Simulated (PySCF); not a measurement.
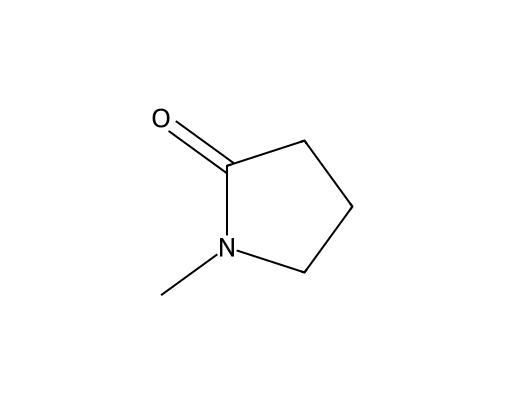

The drawing above gives the connectivity. The computed structure is the end point of a PBE0-D3(BJ)/def2-SVP optimisation. No frequency run is at hand to confirm it as a minimum.

Describe the 3D structure.

It has 16 atoms: 5 carbon, 9 hydrogen, 1 nitrogen and 1 oxygen (C5H9NO). Its SMILES string is `CN1CCCC1=O`. Independent rings (smallest set): 1 of 5 members. Among its groups: amide. This geometry has C1 symmetry. Coordination: 4 C tetrahedral; 1 N trigonal planar; 1 C trigonal planar.

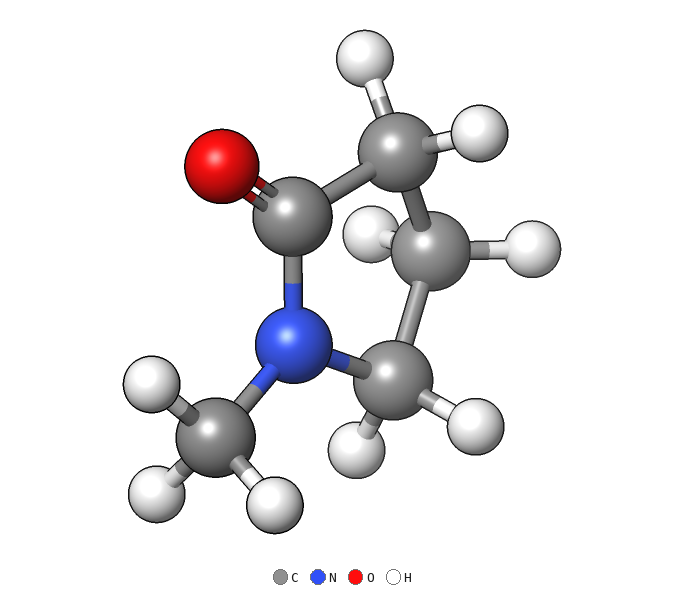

Timing: the PBE0-D3(BJ)/def2-SVP geometry optimisation behind this (16 atoms in its input) needed 30 s on one thread (processor not recorded).
